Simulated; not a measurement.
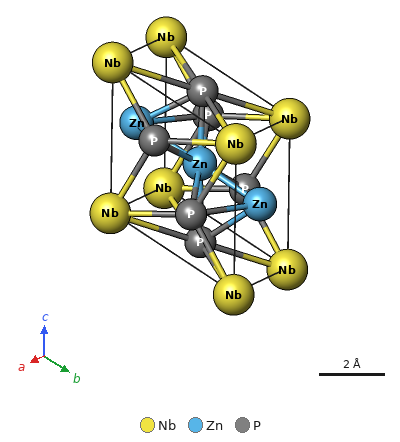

**Figure 1.** The input geometry (ball-and-stick view of the cell of the calculation, set on other vectors, seen slightly off an axis). An atom can appear more than once, as a periodic image.

**Geometry relaxation, with input and output: NbZn₂P₃ (part 1 of 3)**

NbZn₂P₃ (P1, 6 atoms in the cell), computed with DFT, PBEsol, plane waves, PAW, no spin polarisation.

The structure was built on a prototype by a generator; it need not be a known phase.

Input file
```yaml
crystal:
  lattice:
    - [2.3295255666, -4.1160094449, 0.0961476636]
    - [2.3682982381, 4.1386068762, -0.1005451797]
    - [-0.004323238, -0.1126999234, 4.6022429064]
  atoms:
    - { symbol: Nb, position: [0.0090245097, -0.0060366564, -0.0086328048] }
    - { symbol: Zn, position: [0.4853603845, -0.0087388611, 0.5195810616] }
    - { symbol: Zn, position: [-0.0079618913, 0.4952382152, 0.496754685] }
    - { symbol: P, position: [0.6848398613, 0.3382734719, -0.0107139563] }
    - { symbol: P, position: [0.3149253542, 0.648844303, 0.0053300867] }
    - { symbol: P, position: [0.5182307977, 0.4996361699, 0.4765094037] }
kpoints:
  mp_grid: { grid: [6, 6, 4] }
hamiltonian:
  xc: pbesol
scf:
  occupations: { method: fermi_dirac, width: 0.05 }
relax:
  f_tol: 0.01
  cell: {}
  max_steps: 120
output:
  write_density: true
  write_potential: true
  elf: true
  volumetric_format: npy
```

Machine: 2 threads of Arm Neoverse V1, 24 GiB of memory available, shared host.

Run as:
```bash
dft run input.yaml --threads 2 --pin off --max-ram 2211MiB --backend cpu --events-out ev --progress --plain --runs-dir out
```

What the program printed
```
Engine: dft, aarch64-unknown-linux-gnu
Pseudopotentials: kind: paw
Pseudopotential: Nb, paw, valence charge 13, recommended cutoff 420 eV (normal), Nb.paw
Pseudopotential: Zn, paw, valence charge 12, recommended cutoff 420 eV (normal), Zn.paw
Pseudopotential: P, paw, valence charge 5, recommended cutoff 420 eV (normal), P.paw
Functional definition: PBEsol
  exchange = pbesol_x
  correlation = pbesol_c
Crystal: 6 atoms, lattice volume = 89.180 Å³
Basis set: ecut = 420 eV, 1725 PW (Γ), exchange–correlation on 64×64×64 points (8 copies of the dense FFT grid, shifted against one another)
Bands: 32, of which v1, the nominal top of the filled ones, is band 26 counted from 1 (25 counted from 0)
Symmetry: 1 space group operations
Space group: P1 (ITA 1), of the structure as read, at distance tolerance 4.5e-5 Å
k-points: 76 of 144 (time reversal used)
Non-local potential: Nb, projectors of the file, l = 0: 3, l = 1: 2, l = 2: 2, l = 3: 1
Non-local potential: Zn, projectors of the file, l = 0: 2, l = 1: 2, l = 2: 3, l = 3: 1
Non-local potential: P, projectors of the file, l = 0: 2, l = 1: 2, l = 2: 2
PAW form: soft (Blöchl's): semilocal exchange-correlation on the pseudo side does not see the compensation charge
PAW frozen core: Nb, regenerated for the run's functional, and the local potential with it (the file was generated under x = pbe(κ = 0.804, μ = 0.2195149727645171), c = pbe(β = 0.06672455060314922))
PAW frozen core: Zn, regenerated for the run's functional, and the local potential with it (the file was generated under x = pbe(κ = 0.804, μ = 0.2195149727645171), c = pbe(β = 0.06672455060314922))
PAW frozen core: P, regenerated for the run's functional, and the local potential with it (the file was generated under x = pbe(κ = 0.804, μ = 0.2195149727645171), c = pbe(β = 0.06672455060314922))
PAW one-centre angular grid: Nb, 590 points (default); XC on 64 Gauss nodes
PAW one-centre angular grid: Zn, 590 points (default); XC on 64 Gauss nodes
PAW one-centre angular grid: P, 110 points (default); XC on 64 Gauss nodes
Initial density: superposition of atomic densities (neutral atoms: chi_scale 0, normalization atom), corrected by the library's trained network
Initial wavefunctions: pseudopotential atomic-orbital guess
Functional: x = pbesol(κ = 0.804, μ = 0.12345679012345678), c = pbesol(β = 0.046)
SCF iter   1: F=—  HF=-13275.588787 eV  |F-HF|=—  |Δ(HF+E_count)|=         —  Δρ=1.14e-2  dr2=3.06e-1  ethr=1.77e-3  ⟨swp⟩=6.9  Hψ=11937  notcnv=0
preconditioner: auto → Kerker (q_TF=auto, 2.494 Å⁻¹)  [metal: Δε(μ)=0.014 eV  Ē_g=8.356 eV  σ=0.050 eV  W_gap=0.07  n_scr=20 (ndim 8)  ℏωp=26.1 eV  f_vac=0.000  D(μ)=3.71/eV (n_scr^D=28)]
SCF iter   2: F=—  HF=-13275.559799 eV  |F-HF|=—  |Δ(HF+E_count)|=   2.90e-2  Δρ=5.01e-3  dr2=6.68e-2  ethr=5.89e-4  ⟨swp⟩=2.0  Hψ=3336  notcnv=0  defer=2
SCF iter   3: F=—  HF=-13275.551830 eV  |F-HF|=—  |Δ(HF+E_count)|=   7.97e-3  Δρ=3.01e-3  dr2=1.25e-2  ethr=1.29e-4  ⟨swp⟩=2.1  Hψ=4262  notcnv=0  defer=4
SCF iter   4: F=—  HF=-13275.548867 eV  |F-HF|=—  |Δ(HF+E_count)|=   2.96e-3  Δρ=6.42e-4  dr2=7.05e-4  ethr=2.40e-5  ⟨swp⟩=2.0  Hψ=3619  notcnv=0  defer=4
SCF iter   5: F=—  HF=-13275.548723 eV  |F-HF|=—  |Δ(HF+E_count)|=   1.43e-4  Δρ=1.92e-4  dr2=4.20e-5  ethr=1.36e-6  ⟨swp⟩=2.4  Hψ=4213  notcnv=0  defer=4
SCF iter   6: F=—  HF=-13275.548719 eV  |F-HF|=—  |Δ(HF+E_count)|=   3.81e-6  Δρ=4.94e-5  dr2=3.83e-6  ethr=8.07e-8  ⟨swp⟩=2.1  Hψ=2771  notcnv=0  defer=4
SCF iter   7: F=—  HF=-13275.548719 eV  |F-HF|=—  |Δ(HF+E_count)|=   4.43e-7  Δρ=2.36e-5  dr2=4.47e-7  ethr=7.36e-9  ⟨swp⟩=2.0  Hψ=3800  notcnv=0  defer=4
SCF iter   8: F=—  HF=-13275.548719 eV  |F-HF|=—  |Δ(HF+E_count)|=   3.40e-8  Δρ=2.38e-5  dr2=3.28e-7  ethr=1.92e-10  ⟨swp⟩=8.9  Hψ=17151  notcnv=0
SCF iter   9: F=-13275.548719 eV  HF=-13275.548719 eV  |F-HF|=9.23e-8  |Δ(HF+E_count)|=   1.65e-7  Δρ=8.66e-6  dr2=5.60e-8  ethr=1.92e-10  ⟨swp⟩=6.9  Hψ=16671  notcnv=0
SCF 1 converged in 9 iterations: F = -13275.548719 eV  dr2 = 5.60e-8
  greatest PAW one-centre occupation: 0.997 electrons in one spin orbital (limit 2), on the Nb atom at site 0 (counted from 0), in its partial waves of l = 0
relax step   1: F+E_penalty+E_count = -13275.54871881 eV  Δ(F+E_penalty+E_count) = +0.000e0 eV  max|allowed force component| = 1.113e0 eV/Å  Δτ_max = 0.0000 Å  P = +2.836 GPa  Ω = 89.180 Å³  (9 SCF iters, dr2 threshold 1.00e-7 eV, accepted)
Crystal: 6 atoms, lattice volume = 90.900 Å³
Basis set: ecut = 420 eV, 1763 PW (Γ), exchange–correlation on 64×64×64 points (8 copies of the dense FFT grid, shifted against one another)
Initial density: handed on by an earlier stage of this run
Initial wavefunctions: those handed on with the density
iter 1 solved again at ethr=6.69e-5 eV; its pass at ethr=3.10e-3 eV (dr2=3.48e-2 eV) is discarded
SCF iter   1: F=—  HF=-13275.797903 eV  |F-HF|=—  |Δ(HF+E_count)|=         —  Δρ=6.01e-3  dr2=3.50e-2  ethr=6.69e-5  ⟨swp⟩=1.4  Hψ=14434  notcnv=0
preconditioner: auto → Kerker (q_TF=auto, 2.486 Å⁻¹)  [metal: Δε(μ)=0.016 eV  Ē_g=8.428 eV  σ=0.050 eV  W_gap=0.08  n_scr=20 (ndim 8)  ℏωp=25.8 eV  f_vac=0.000  D(μ)=2.95/eV (n_scr^D=20)]
SCF iter   2: F=—  HF=-13275.793194 eV  |F-HF|=—  |Δ(HF+E_count)|=   4.71e-3  Δρ=3.41e-3  dr2=1.29e-2  ethr=6.69e-5  ⟨swp⟩=1.0  Hψ=2432  notcnv=0
SCF iter   3: F=—  HF=-13275.791463 eV  |F-HF|=—  |Δ(HF+E_count)|=   1.73e-3  Δρ=1.60e-3  dr2=1.77e-3  ethr=2.47e-5  ⟨swp⟩=2.0  Hψ=3982  notcnv=0
SCF iter   4: F=—  HF=-13275.790464 eV  |F-HF|=—  |Δ(HF+E_count)|=   9.99e-4  Δρ=4.66e-4  dr2=1.68e-4  ethr=3.41e-6  ⟨swp⟩=2.0  Hψ=3876  notcnv=0
SCF iter   5: F=—  HF=-13275.790443 eV  |F-HF|=—  |Δ(HF+E_count)|=   2.14e-5  Δρ=9.94e-5  dr2=1.09e-5  ethr=3.22e-7  ⟨swp⟩=2.9  Hψ=4386  notcnv=0
SCF iter   6: F=—  HF=-13275.790440 eV  |F-HF|=—  |Δ(HF+E_count)|=   2.27e-6  Δρ=2.83e-5  dr2=8.24e-7  ethr=2.09e-8  ⟨swp⟩=2.0  Hψ=3858  notcnv=0
SCF iter   7: F=—  HF=-13275.790441 eV  |F-HF|=—  |Δ(HF+E_count)|=   2.86e-7  Δρ=3.00e-5  dr2=4.87e-7  ethr=1.15e-9  ⟨swp⟩=9.9  Hψ=19866  notcnv=0
SCF iter   8: F=-13275.790440 eV  HF=-13275.790440 eV  |F-HF|=2.68e-8  |Δ(HF+E_count)|=   3.04e-7  Δρ=5.05e-6  dr2=2.68e-8  ethr=9.37e-10  ⟨swp⟩=10.0  Hψ=18688  notcnv=0
SCF 2 converged in 8 iterations: F = -13275.790440 eV  dr2 = 2.68e-8
relax step   2: F+E_penalty+E_count = -13275.79044035 eV  Δ(F+E_penalty+E_count) = -2.417e-1 eV  max|allowed force component| = 9.122e-1 eV/Å  Δτ_max = 0.1073 Å  P = +0.493 GPa  Ω = 90.900 Å³  energy of the carried Pulay correction = -8.367e-4 eV  (8 SCF iters, dr2 threshold 6.00e-7 eV, accepted)
[... from here on the SCF iterations and repeated set-up lines of each step are left out, up to the last step ...]
SCF 3 converged in 8 iterations: F = -13276.198316 eV  dr2 = 1.32e-7
relax step   3: F+E_penalty+E_count = -13276.19831582 eV  Δ(F+E_penalty+E_count) = -4.079e-1 eV  max|allowed force component| = 1.196e0 eV/Å  Δτ_max = 0.1950 Å  P = -0.089 GPa  Ω = 91.462 Å³  energy of the carried Pulay correction = -1.107e-3 eV  (8 SCF iters, dr2 threshold 6.00e-7 eV, accepted)
SCF 4 converged in 7 iterations: F = -13276.626327 eV  dr2 = 3.46e-7
relax step   4: F+E_penalty+E_count = -13276.62632665 eV  Δ(F+E_penalty+E_count) = -4.280e-1 eV  max|allowed force component| = 6.503e-1 eV/Å  Δτ_max = 0.1951 Å  P = +0.275 GPa  Ω = 91.839 Å³  energy of the carried Pulay correction = -1.287e-3 eV  (7 SCF iters, dr2 threshold 6.00e-7 eV, accepted)
SCF 5 converged in 7 iterations: F = -13276.982648 eV  dr2 = 2.80e-7
relax step   5: F+E_penalty+E_count = -13276.98264841 eV  Δ(F+E_penalty+E_count) = -3.563e-1 eV  max|allowed force component| = 6.140e-1 eV/Å  Δτ_max = 0.1925 Å  P = +0.953 GPa  Ω = 92.434 Å³  energy of the carried Pulay correction = -1.570e-3 eV  (7 SCF iters, dr2 threshold 6.00e-7 eV, accepted)
SCF 6 converged in 8 iterations: F = -13277.296570 eV  dr2 = 3.29e-7
relax step   6: F+E_penalty+E_count = -13277.29657002 eV  Δ(F+E_penalty+E_count) = -3.139e-1 eV  max|allowed force component| = 3.605e-1 eV/Å  Δτ_max = 0.1950 Å  P = +0.066 GPa  Ω = 92.968 Å³  energy of the carried Pulay correction = -1.822e-3 eV  (8 SCF iters, dr2 threshold 6.00e-7 eV, accepted)
SCF 7 converged in 8 iterations: F = -13277.444879 eV  dr2 = 2.04e-7
relax step   7: F+E_penalty+E_count = -13277.44487920 eV  Δ(F+E_penalty+E_count) = -1.483e-1 eV  max|allowed force component| = 2.478e-1 eV/Å  Δτ_max = 0.1950 Å  P = +0.522 GPa  Ω = 92.420 Å³  energy of the carried Pulay correction = -1.563e-3 eV  (8 SCF iters, dr2 threshold 6.00e-7 eV, accepted)
SCF 8 converged in 9 iterations: F = -13277.533581 eV  dr2 = 1.81e-7
relax step   8: F+E_penalty+E_count = -13277.53358134 eV  Δ(F+E_penalty+E_count) = -8.870e-2 eV  max|allowed force component| = 9.401e-1 eV/Å  Δτ_max = 0.1714 Å  P = +1.569 GPa  Ω = 92.378 Å³  energy of the carried Pulay correction = -1.543e-3 eV  (9 SCF iters, dr2 threshold 6.00e-7 eV, accepted)
SCF 9 converged in 8 iterations: F = -13277.456320 eV  dr2 = 4.74e-7
relax step   9: F+E_penalty+E_count = -13277.45631954 eV  Δ(F+E_penalty+E_count) = +7.726e-2 eV  max|allowed force component| = 1.345e0 eV/Å  Δτ_max = 0.1945 Å  P = -0.133 GPa  Ω = 93.227 Å³  energy of the carried Pulay correction = -1.944e-3 eV  (8 SCF iters, dr2 threshold 6.00e-7 eV, rejected (line search))
SCF 10 converged in 12 iterations: F = -13277.578840 eV  dr2 = 8.82e-12
relax step  10: F+E_penalty+E_count = -13277.57883957 eV  Δ(F+E_penalty+E_count) = -4.526e-2 eV  max|allowed force component| = 3.473e-1 eV/Å  Δτ_max = 0.0671 Å  P = -1.452 GPa  Ω = 93.743 Å³  energy of the carried Pulay correction = -2.186e-3 eV  (12 SCF iters, accepted)
SCF 11 converged in 7 iterations: F = -13277.618566 eV  dr2 = 2.17e-7
relax step  11: F+E_penalty+E_count = -13277.61856584 eV  Δ(F+E_penalty+E_count) = -3.973e-2 eV  max|allowed force component| = 1.476e-1 eV/Å  Δτ_max = 0.0951 Å  P = -0.283 GPa  Ω = 92.573 Å³  energy of the carried Pulay correction = -1.635e-3 eV  (7 SCF iters, dr2 threshold 6.00e-7 eV, accepted)
SCF 12 converged in 7 iterations: F = -13277.643143 eV  dr2 = 4.97e-7
relax step  12: F+E_penalty+E_count = -13277.64314332 eV  Δ(F+E_penalty+E_count) = -2.458e-2 eV  max|allowed force component| = 1.929e-1 eV/Å  Δτ_max = 0.1160 Å  P = +0.640 GPa  Ω = 91.681 Å³  energy of the carried Pulay correction = -1.211e-3 eV  (7 SCF iters, dr2 threshold 6.00e-7 eV, accepted)
SCF 13 converged in 7 iterations: F = -13277.688456 eV  dr2 = 4.49e-7
relax step  13: F+E_penalty+E_count = -13277.68845601 eV  Δ(F+E_penalty+E_count) = -4.531e-2 eV  max|allowed force component| = 2.485e-1 eV/Å  Δτ_max = 0.1951 Å  P = +0.682 GPa  Ω = 90.880 Å³  energy of the carried Pulay correction = -8.271e-4 eV  (7 SCF iters, dr2 threshold 6.00e-7 eV, accepted)
SCF 14 converged in 7 iterations: F = -13277.733507 eV  dr2 = 3.93e-7
relax step  14: F+E_penalty+E_count = -13277.73350685 eV  Δ(F+E_penalty+E_count) = -4.505e-2 eV  max|allowed force component| = 1.852e-1 eV/Å  Δτ_max = 0.1950 Å  P = +0.426 GPa  Ω = 90.253 Å³  energy of the carried Pulay correction = -5.237e-4 eV  (7 SCF iters, dr2 threshold 6.00e-7 eV, accepted)
SCF 15 converged in 8 iterations: F = -13277.752085 eV  dr2 = 4.21e-8
relax step  15: F+E_penalty+E_count = -13277.75208481 eV  Δ(F+E_penalty+E_count) = -1.858e-2 eV  max|allowed force component| = 2.397e-1 eV/Å  Δτ_max = 0.2000 Å  P = -0.872 GPa  Ω = 91.084 Å³  energy of the carried Pulay correction = -9.253e-4 eV  (8 SCF iters, dr2 threshold 6.00e-7 eV, accepted)
SCF 16 converged in 7 iterations: F = -13277.720986 eV  dr2 = 5.42e-7
relax step  16: F+E_penalty+E_count = -13277.72098643 eV  Δ(F+E_penalty+E_count) = +3.110e-2 eV  max|allowed force component| = 5.503e-1 eV/Å  Δτ_max = 0.1933 Å  P = +0.727 GPa  Ω = 89.775 Å³  energy of the carried Pulay correction = -2.909e-4 eV  (7 SCF iters, dr2 threshold 6.00e-7 eV, rejected (line search))
SCF 17 converged in 12 iterations: F = -13277.781186 eV  dr2 = 5.40e-12
relax step  17: F+E_penalty+E_count = -13277.78118597 eV  Δ(F+E_penalty+E_count) = -2.910e-2 eV  max|allowed force component| = 5.408e-2 eV/Å  Δτ_max = 0.0860 Å  P = +0.122 GPa  Ω = 90.168 Å³  energy of the carried Pulay correction = -4.823e-4 eV  (12 SCF iters, accepted)
SCF 18 converged in 7 iterations: F = -13277.776135 eV  dr2 = 6.86e-8
relax step  18: F+E_penalty+E_count = -13277.77613524 eV  Δ(F+E_penalty+E_count) = +5.051e-3 eV  max|allowed force component| = 1.374e-1 eV/Å  Δτ_max = 0.0810 Å  P = -0.187 GPa  Ω = 90.482 Å³  energy of the carried Pulay correction = -6.347e-4 eV  (7 SCF iters, dr2 threshold 2.92e-7 eV, rejected (line search))
SCF 19 converged in 11 iterations: F = -13277.783221 eV  dr2 = 1.22e-11
relax step  19: F+E_penalty+E_count = -13277.78322065 eV  Δ(F+E_penalty+E_count) = -2.035e-3 eV  max|allowed force component| = 3.304e-2 eV/Å  Δτ_max = 0.0351 Å  P = +0.021 GPa  Ω = 90.267 Å³  energy of the carried Pulay correction = -5.304e-4 eV  (11 SCF iters, accepted)
SCF 20 converged in 7 iterations: F = -13277.783152 eV  dr2 = 2.87e-8
relax step  20: F+E_penalty+E_count = -13277.78315201 eV  Δ(F+E_penalty+E_count) = +6.864e-5 eV  max|allowed force component| = 4.304e-2 eV/Å  Δτ_max = 0.0251 Å  P = +0.120 GPa  Ω = 90.280 Å³  energy of the carried Pulay correction = -5.371e-4 eV  (7 SCF iters, dr2 threshold 6.82e-8 eV, rejected (line search))
SCF 21 converged in 11 iterations: F = -13277.783546 eV  dr2 = 8.47e-12
relax step  21: F+E_penalty+E_count = -13277.78354612 eV  Δ(F+E_penalty+E_count) = -3.255e-4 eV  max|allowed force component| = 8.263e-3 eV/Å  Δτ_max = 0.0123 Å  P = -0.025 GPa  Ω = 90.344 Å³  energy of the carried Pulay correction = -5.677e-4 eV  (11 SCF iters, accepted)
SCF 22 converged in 8 iterations: F = -13277.795635 eV  dr2 = 5.00e-11
relax step  22: F+E_penalty+E_count = -13277.79563492 eV  Δ(F+E_penalty+E_count) = -1.209e-2 eV  max|allowed force component| = 8.863e-3 eV/Å  Δτ_max = 0.0000 Å  P = +0.161 GPa  Ω = 90.344 Å³  stress off target by 5.36e-1 GPa  SCF on the basis re-selected at this cell (its energy is not comparable with the rows above)  (8 SCF iters)
SCF 23 converged in 5 iterations: F = -13277.796187 eV  dr2 = 2.13e-7
relax step  23: F+E_penalty+E_count = -13277.79618745 eV  Δ(F+E_penalty+E_count) = -5.525e-4 eV  max|allowed force component| = 6.071e-3 eV/Å  Δτ_max = 0.0074 Å  P = -0.054 GPa  Ω = 90.588 Å³  energy of the carried Pulay correction = -9.552e-5 eV  (5 SCF iters, dr2 threshold 6.00e-7 eV, accepted)
SCF 24 converged in 6 iterations: F = -13277.796237 eV  dr2 = 1.02e-9
relax step  24: F+E_penalty+E_count = -13277.79623675 eV  Δ(F+E_penalty+E_count) = -4.930e-5 eV  max|allowed force component| = 2.942e-3 eV/Å  Δτ_max = 0.0021 Å  P = +0.027 GPa  Ω = 90.538 Å³  energy of the carried Pulay correction = -7.633e-5 eV  (6 SCF iters, dr2 threshold 2.94e-8 eV, accepted)
SCF 25 converged in 5 iterations: F = -13277.796240 eV  dr2 = 2.27e-9
relax step  25: F+E_penalty+E_count = -13277.79624036 eV  Δ(F+E_penalty+E_count) = -3.616e-6 eV  max|allowed force component| = 1.466e-3 eV/Å  Δτ_max = 0.0010 Å  P = +0.006 GPa  Ω = 90.555 Å³  energy of the carried Pulay correction = -8.302e-5 eV  (5 SCF iters, dr2 threshold 1.07e-8 eV, accepted)
iter 1 solved again at ethr=7.07e-8 eV; its pass at ethr=3.10e-3 eV (dr2=3.68e-5 eV) is discarded
SCF iter   1: F=—  HF=-13277.796315 eV  |F-HF|=—  |Δ(HF+E_count)|=         —  Δρ=9.63e-5  dr2=1.78e-7  ethr=7.07e-8  ⟨swp⟩=3.2  Hψ=17832  notcnv=0
preconditioner: auto → Kerker (q_TF=auto, 2.487 Å⁻¹)  [metal: Δε(μ)=0.024 eV  Ē_g=8.544 eV  σ=0.050 eV  W_gap=0.12  n_scr=22 (ndim 8)  ℏωp=25.9 eV  f_vac=0.000  D(μ)=2.44/eV (n_scr^D=20)]
SCF iter   2: F=—  HF=-13277.796318 eV  |F-HF|=—  |Δ(HF+E_count)|=   2.05e-6  Δρ=4.90e-5  dr2=5.39e-8  ethr=3.42e-10  ⟨swp⟩=2.0  Hψ=4073  notcnv=0
SCF iter   3: F=—  HF=-13277.796319 eV  |F-HF|=—  |Δ(HF+E_count)|=   1.55e-6  Δρ=8.10e-6  dr2=1.26e-8  ethr=1.04e-10  ⟨swp⟩=2.0  Hψ=3436  notcnv=0
SCF iter   4: F=-13277.796319 eV  HF=-13277.796319 eV  |F-HF|=1.09e-11  |Δ(HF+E_count)|=   1.77e-8  Δρ=3.37e-7  dr2=5.32e-11  ethr=1.00e-12  ⟨swp⟩=6.7  Hψ=15967  notcnv=0
SCF 26 converged in 4 iterations: F = -13277.796319 eV  dr2 = 5.32e-11
relax step  26: F+E_penalty+E_count = -13277.79631909 eV  Δ(F+E_penalty+E_count) = -7.873e-5 eV  max|allowed force component| = 1.478e-3 eV/Å  Δτ_max = 0.0000 Å  P = +0.005 GPa  Ω = 90.555 Å³  stress off target by 8.97e-3 GPa  SCF on the basis re-selected at this cell (its energy is not comparable with the rows above)  (4 SCF iters)
```

Cost: the PBEsol relaxation behind this (6 atoms in its input) took 6.1 min (wall time) on 2 threads of Arm Neoverse V1. The machine was shared, and the program was a development build.
